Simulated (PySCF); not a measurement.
C₄H₁₀O₂Si (SMILES O=CCCC[SiH2]O)

The calculation's input:

```
{"job": {"kind": "nmr", "xc": "PBE0", "basis": "pcSseg-1"}, "charge": 0, "multiplicity": 1}
O     -0.782785     1.896903    -1.686309
C     -1.427757     0.939617    -2.011062
C     -1.083165    -0.493868    -1.735832
C      0.123402    -0.649480    -0.811105
C     -0.213859    -0.280556     0.631458
Si     1.334841    -0.120432     1.728052
O      2.393426     0.916807     1.063210
H     -2.371546     1.059640    -2.582865
H     -1.965864    -0.985589    -1.317620
H     -0.891213    -0.959905    -2.707791
H      0.921007    -0.001801    -1.180133
H      0.485056    -1.678480    -0.850398
H     -0.905127    -1.019141     1.038874
H     -0.746728     0.672859     0.630642
H      0.913630     0.340529     3.053713
H      2.105958    -1.356125     1.774825
H      2.103727     1.731051     0.658336
```

Launched as:

```sh
OMP_NUM_THREADS=1 python probes_run.py task.json out
```

Geometry: GFN2-xTB.

All numbers below come from PBE0/pcSseg-1, SCF density, gas phase, non-relativistic (PySCF).

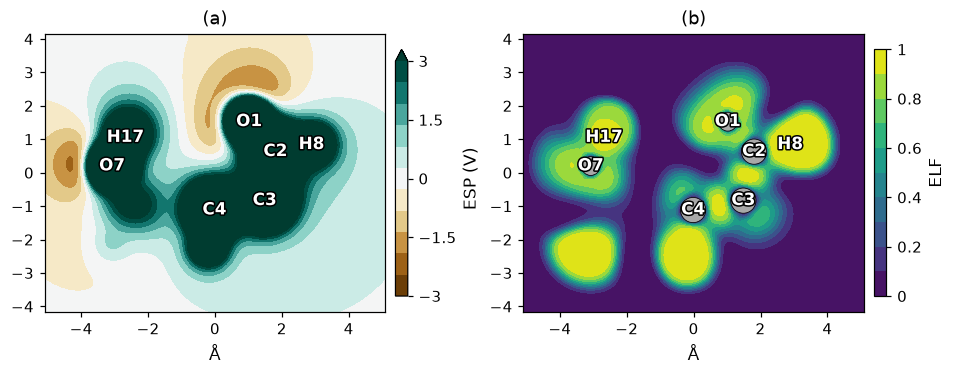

Figure 1. (a) molecular electrostatic potential; (b) electron localisation function on the plane of atoms C2, C3 and C4. Grey discs cover the atomic cores in the ELF map.

Interpret the plot.

The plane passes through O, C and H nuclei. C–O (1.20 Å): the ELF peaks at about 0.85 between the atoms (a short, multiple covalent bond). C–C (1.50 Å): the ELF peaks at about 0.95 between the atoms; a covalent bond. O–H (0.95 Å): the ELF climbs to about 1 towards the hydrogen, as it does in any bond to H (a covalent bond by its length). C–H (1.11 Å): the ELF climbs to about 1 towards the hydrogen; a covalent bond by its length. The ELF also peaks beside O7 and O1, away from the bonds: lone-pair regions. In this plane, outside the dense part of the molecule, the potential is most negative (−2.0 V) near O7.

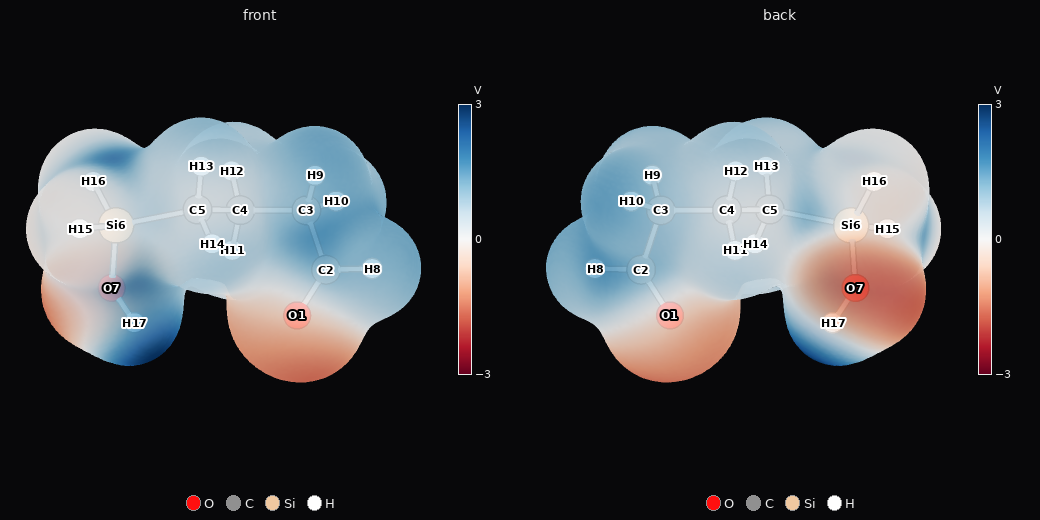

Figure 2. The electrostatic potential painted on the density surface at 0.004 e/bohr³, seen from the front and from behind; red is negative and blue positive.

Where is the surface potential most negative and most positive?

The most negative region (about −1.8 V) lies over O7, the most positive (about +2.8 V) over H17. O7 is a likely acceptor of a hydrogen bond.

Run time: the PBE0/pcSseg-1 NMR shielding run behind this (17 atoms in its input) took 61 s of wall time on one thread of Arm Neoverse N1, with a peak memory of 0.81 GiB. The host was shared with other jobs.
